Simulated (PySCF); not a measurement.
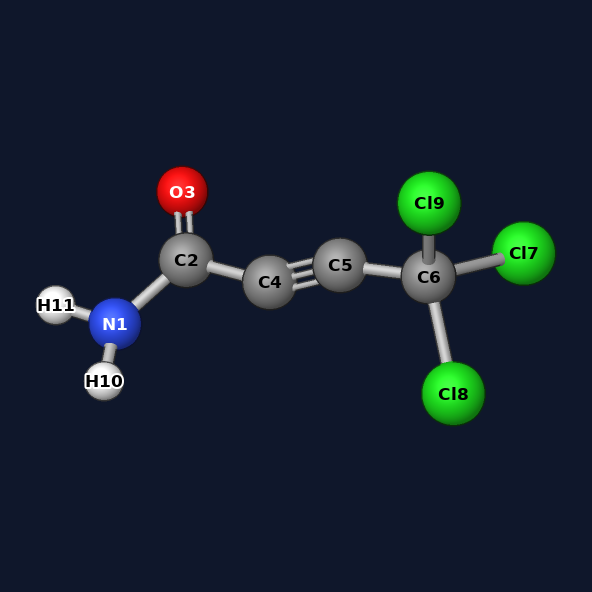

The questions are on isotropic NMR shieldings of the Cl atoms. Geometry: a frame of a GFN2-xTB molecular-dynamics simulation, not a minimum. Method: GIAO PBE0/pcSseg-1 NMR shielding, non-relativistic, gas phase (PySCF 2.14.0).

Give the isotropic NMR shieldings of the Cl atoms atom by atom.

```
atom  σ (ppm)
 Cl7      8.1
 Cl8    272.8
 Cl9    464.8
```

The PBE0/pcSseg-1 NMR shielding run behind this (11 atoms in its input) took 62 s of wall time on one thread (processor not recorded).
